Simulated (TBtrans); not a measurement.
# 13 atomic layers of ZnTe(001), Te-terminated, between Mo(100) leads: one junction, two ways to compute it

The conductance of 13 atomic layers of ZnTe(001), Te-terminated, between Mo(100) leads, counted for one cell of the surface net, at zero bias, for electrons of each energy, on one geometry (PBE, SIESTA), by DZP basis; SZP basis. SZ, SZP and DZP are atomic-orbital bases of growing size. To fit on one net, parts of the stack are strained in the plane by up to 2.3 %. Spin–orbit coupling is left out. Both spins are treated alike.

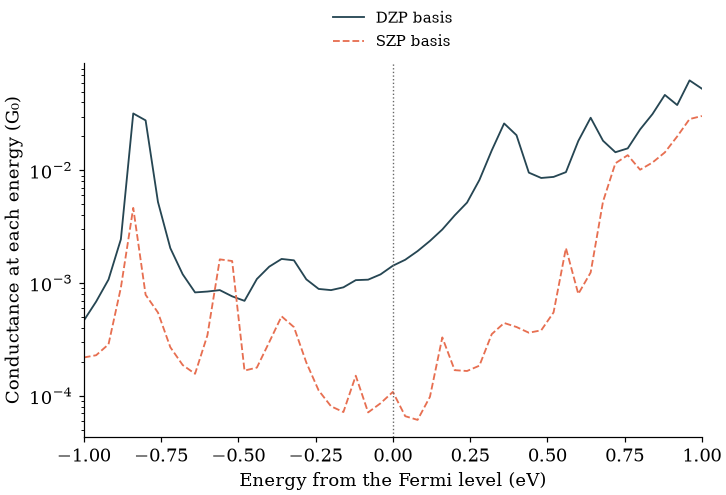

| run | conductance at the Fermi level (G₀ = 2e²/h) |
| --- | --- |
| DZP basis | 0.00143 |
| SZP basis | 0.000109 |

At the Fermi level the largest conductance, 0.00143 G₀ (DZP basis), is 13 times the smallest, 0.000109 G₀ (SZP basis). Elsewhere in the window they part by up to a factor of 59. Peaks and dips narrower than the step between energies can be missed or misdrawn. PBE makes the gap of a semiconductor too small, which as a rule lets too much through.

Measured cost of this study's runs, whether or not they are used above (TBtrans, transmission, PBE, Zn6Te7Mo26, 39 atoms, k-mesh 6×6×2, transverse mesh 12×12), all on 4 MPI ranks of Arm Neoverse V1, shared host:

| basis | wall time |
| --- | --- |
| DZP | 6.6 min |
| SZP | 2.2 min |

Each time is that of one step. Some steps read the files of earlier runs, which need not all be listed here.
